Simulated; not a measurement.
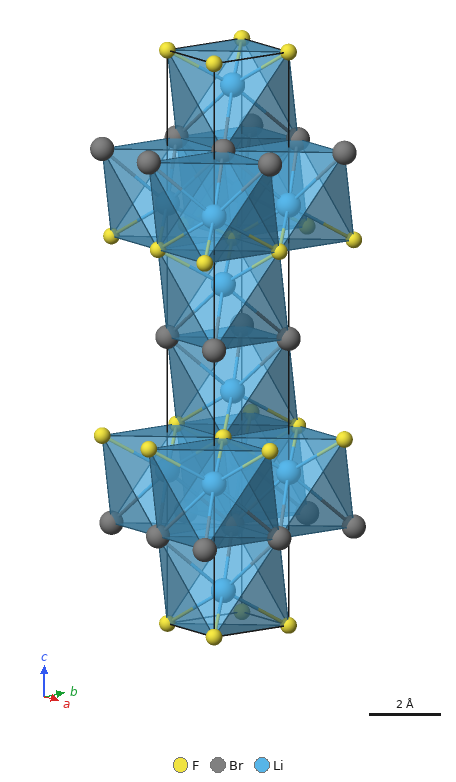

Fig. 1: The structure (polyhedral view of the cell 3 times as large as that of the calculation, set on its symmetry axes, seen slightly off an axis; polyhedra are completed across the faces of the cell).

## Single-point calculation, with input and output: Li$_{2}$BrF

The run: single-point calculation of Li$_{2}$BrF (4 atoms in the cell). Method and program: DFT, PBEsol, plane waves, PAW.

The structure was built on a prototype by a generator; it need not be a known phase. The geometry comes from this level: r2SCAN.

## The input
```yaml
crystal:
  lattice:
    - [1.7353772093, 1.0019204989, 5.468460142]
    - [-1.7353772093, 1.0019204989, 5.468460142]
    - [0.0, -2.0038409979, 5.468460142]
  atoms:
    - { symbol: F, position: [1.0, 0.0, 0.0] }
    - { symbol: Br, position: [0.5, 0.5, 0.5] }
    - { symbol: Li, position: [0.2670198432, 0.2670198432, 0.2670198432] }
    - { symbol: Li, position: [0.7329801568, 0.7329801568, 0.7329801568] }
kpoints:
  mp_grid: { grid: [6, 6, 6] }
hamiltonian:
  xc: pbesol
scf:
  occupations: { method: fixed }
  n_extra_bands: 5
  n_bands: 12
output:
  forces: true
  stress: true
  eigenvalues: true
```

Run as:
```bash
dft run input.yaml --threads 4 --pin off --max-ram 3686MiB --backend cpu --events-out ev --progress --plain --runs-dir out
```

## Output
```
Error: YAML parse error: error: line 18 column 3: unknown field `n_bands`, expected one of max_iter, algorithm, n_extra_bands, self_checks, convergence, lower_state_search, omitted_lower_state_checks, lower_solution_reach, mixing, occupations, eigensolver, initial_density, exx
  --> <input>:18:3
   |
16 |   occupations: { method: fixed }
17 |   n_extra_bands: 5
18 |   n_bands: 12
   |   ^ unknown field `n_bands`, expected one of max_iter, algorithm, n_extra_bands, self_checks, convergence, lower_state_search, omitted_lower_state_checks, lower_solution_reach, mixing, occupations, eigensolver, initial_density, exx
19 | output:
20 |   forces: true
   |
```

## Outcome

- outcome: refused by the program
- space group (tolerance 0.01 Å): R-3m (166)
- hardware: 4 threads of Intel Xeon (Sapphire Rapids), 176 GiB of memory available, shared host

## Diagnosis

Some settings of this run were drawn to be unusual or wrong. The program refused the input: “YAML parse error: error: line 18 column 3: unknown field `n_bands`, expected one of max_iter, algorithm, n_extra_bands, self_checks, convergence, lower_state_search, omitted_lower_state_checks, lower_solution_reach, mixing, occupations, eigensolver, initial_density, exx --> <input>:18:3 | 16 | occupations: { method: …”

Timing: the run behind this (4 atoms in its input) lasted 0.01 s of wall time on 4 threads of Intel Xeon Platinum 8488C (Sapphire Rapids). The machine was shared with other jobs. The program was a development build.
